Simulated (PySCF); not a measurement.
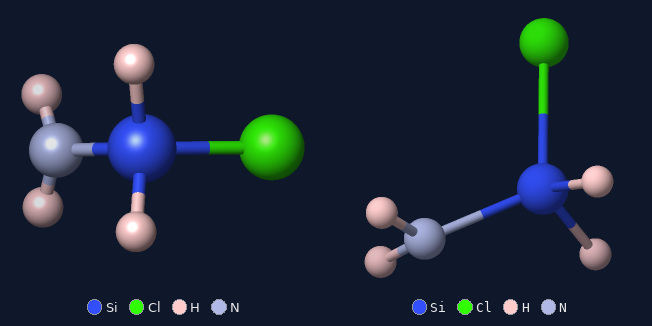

Both panels show the same species.

Computed geometry: PBE0-D4/def2-TZVP optimisation. No frequency run is at hand to confirm it as a minimum.

Question: What is the molecular formula?

Answer: ClH4NSi, 7 atoms: 1 chlorine, 4 hydrogen, 1 nitrogen and 1 silicon.

Question: Which point group does it belong to?

Answer: Cs.

Time and hardware: the PBE0-D4/def2-TZVP relaxation behind this (7 atoms in its input) needed 30 s of wall time on 4 threads of AMD EPYC 7B13. The host was shared with other jobs, which can slow a run.
